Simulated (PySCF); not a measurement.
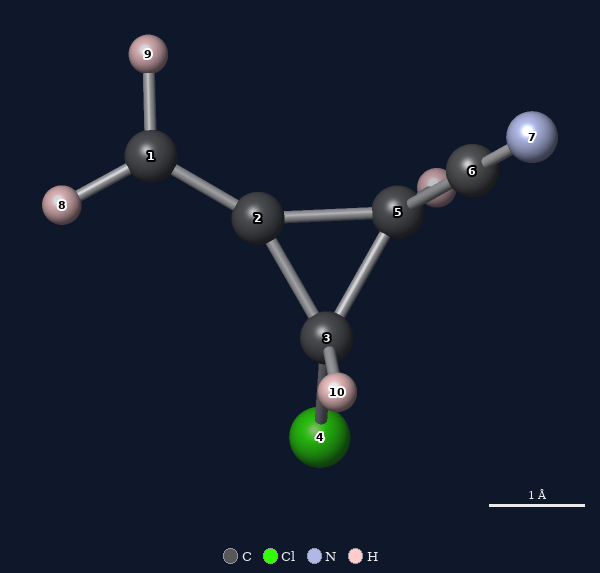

**Figure 1.** The structure as given in the input (ball-and-stick view, seen at a tilt; atoms are numbered from 1 in the order of the input). Bond lengths as drawn: C–C 1.31 to 1.53 Å, C–Cl 1.76 Å, C–H 1.08 to 1.09 Å and C–N 1.14 Å.

## NMR shielding calculation, with input and output: C₅H₄ClN

The run: NMR shielding calculation of C₅H₄ClN. Method and program: GIAO X3LYP/cc-pVDZ NMR shielding, non-relativistic, IEF-PCM dichloromethane (PySCF 2.14.0).

The geometry comes from this level: GFN2-xTB. It belongs to a series of runs on one base structure; here: solvent dichloromethane; X3LYP/cc-pVDZ. Figures and captions count atoms from 1; the log counts them from 0 in places.

### Input file
```
{"job": {"kind": "nmr", "xc": "X3LYP", "basis": "cc-pVDZ", "solvent": "dichloromethane", "pop": true}, "charge": 0, "multiplicity": 1}
C     -1.150828     1.474553    -0.122204
C     -0.485419     0.350300    -0.120400
C     -0.392420    -1.059210     0.231455
Cl    -1.387562    -2.242200    -0.618171
C      0.734857    -0.375165    -0.546345
C      1.969253    -0.138614     0.118394
N      2.959294     0.055201     0.658212
H     -2.127624     1.546251     0.326676
H     -0.748004     2.368264    -0.569282
H     -0.207418    -1.360533     1.254745
H      0.841294    -0.616177    -1.599125
```

The first line tells a small driver script what to run in PySCF; the rest is the geometry in Å.

Machine: 1 CPU thread, shared host.

Command:
```bash
OMP_NUM_THREADS=1 python <driver script> task.json out
```

### What the program printed
```
coarse grid: 10600 points
cycle   1  E = -707.5858700053  dE =  1.208e+00  |g| = 4.706e-01  |ddm| = 6.784e+00
cycle   2  E = -707.4344352961  dE =  1.514e-01  |g| = 9.423e-01  |ddm| = 2.027e+00
cycle   3  E = -707.6389857945  dE = -2.046e-01  |g| = 1.086e-01  |ddm| = 1.308e+00
cycle   4  E = -707.6417373525  dE = -2.752e-03  |g| = 3.639e-02  |ddm| = 2.361e-01
cycle   5  E = -707.6420104398  dE = -2.731e-04  |g| = 1.354e-02  |ddm| = 6.975e-02
cycle   6  E = -707.6420557808  dE = -4.534e-05  |g| = 3.262e-03  |ddm| = 2.603e-02
cycle   7  E = -707.6420582401  dE = -2.459e-06  |g| = 9.108e-04  |ddm| = 5.637e-03
final grid: 100272 points
cycle   8  E = -707.6684690207  dE = -1.509e-05  |g| = 4.879e-03  |ddm| = 4.247e-02
cycle   9  E = -707.6684623996  dE =  6.621e-06  |g| = 7.055e-03  |ddm| = 2.044e-02
cycle  10  E = -707.6684750684  dE = -1.267e-05  |g| = 1.714e-03  |ddm| = 1.191e-02
cycle  11  E = -707.6684757361  dE = -6.677e-07  |g| = 2.967e-04  |ddm| = 2.574e-03
cycle  12  E = -707.6684757531  dE = -1.697e-08  |g| = 1.099e-04  |ddm| = 5.135e-04
cycle  13  E = -707.6684757558  dE = -2.746e-09  |g| = 3.421e-05  |ddm| = 2.001e-04
cycle  14  E = -707.6684757561  dE = -2.901e-10  |g| = 5.634e-06  |ddm| = 6.859e-05
```

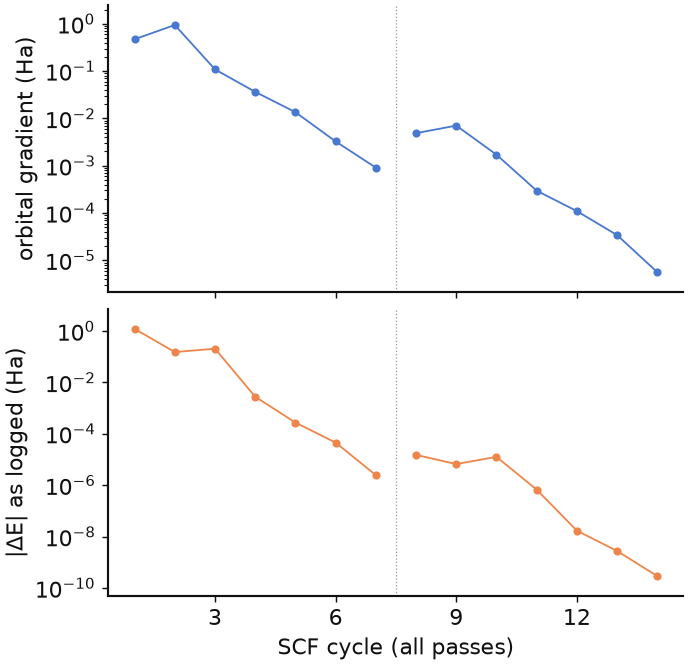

**Figure 2.** Convergence of the self-consistent field: orbital gradient and size of the energy change against the SCF cycle. The dotted line marks the change from a coarse to the final integration grid. The first 7 cycles use a coarse grid, the final grid takes over at cycle 8, and the field converges after 14 cycles in all.

```
converged SCF energy = -707.6684757561

GIAO shielding tensors (ppm)
atom      isotropic    diamagn.    paramagn.     s11        s22        s33       span
  0 C       82.946     262.280    -179.334    -16.157     77.495    187.500    203.657
  1 C       65.885     249.464    -183.580    -17.667     32.838    182.483    200.150
  2 C      153.646     249.935     -96.289    113.155    141.757    206.026     92.871
  3 Cl     813.192    1145.941    -332.749    633.351    705.271   1100.953    467.602
  4 C      181.546     253.451     -71.905    148.660    171.678    224.299     75.639
  5 C       83.860     262.358    -178.498    -23.623    -16.489    291.692    315.316
  6 N       21.435     345.339    -323.904   -132.014   -114.432    310.752    442.766
  7 H       25.420      30.720      -5.300     22.896     23.952     29.411      6.514
  8 H       25.489      31.564      -6.075     23.147     24.005     29.315      6.168
  9 H       27.797      30.416      -2.619     21.520     26.826     35.044     13.524
 10 H       29.665      28.785       0.880     23.700     28.709     36.587     12.887
```

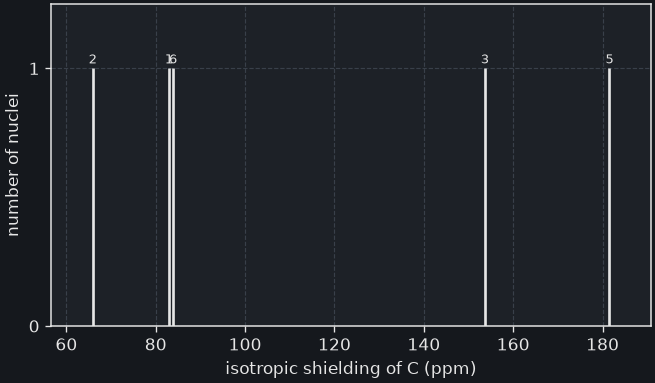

**Figure 3.** Isotropic shieldings of the carbon nuclei in this fixed geometry, labelled by atom number; shielding grows to the right, so chemical shift grows to the left. The least shielded is C2 (65.9 ppm), the most shielded C5 (181.5 ppm).

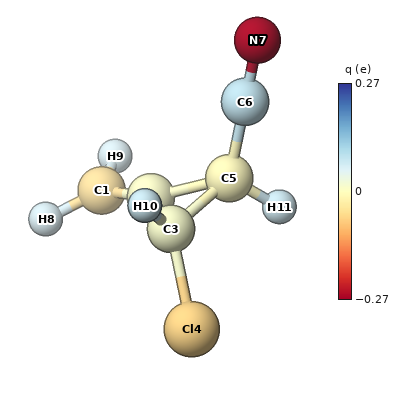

**Figure 4.** Hirshfeld charges, as the colour of each atom (ball-and-stick view, seen at a tilt; atoms are numbered from 1 in the order of the input). By element: C −0.06 to +0.09, Cl −0.06, N −0.26 and H +0.07 to +0.08 e.

### Results in brief

- outcome: converged
- total energy: −707.668476 hartree
- HOMO: −7.94 eV
- LUMO: −1.01 eV
- dipole moment: 3.61 D
- isotropic shielding, C: 65.9 to 181.5 ppm
- isotropic shielding, Cl: 813.2 ppm
- isotropic shielding, N: 21.4 ppm
- isotropic shielding, H: 25.4 to 29.7 ppm
- wall time: 12 s
- peak memory: 0.67 GiB

### Remarks

Settings chosen away from the usual ones: solvent dichloromethane; X3LYP/cc-pVDZ.

Hardware: one thread of Arm Neoverse V1. The machine was shared with other jobs.
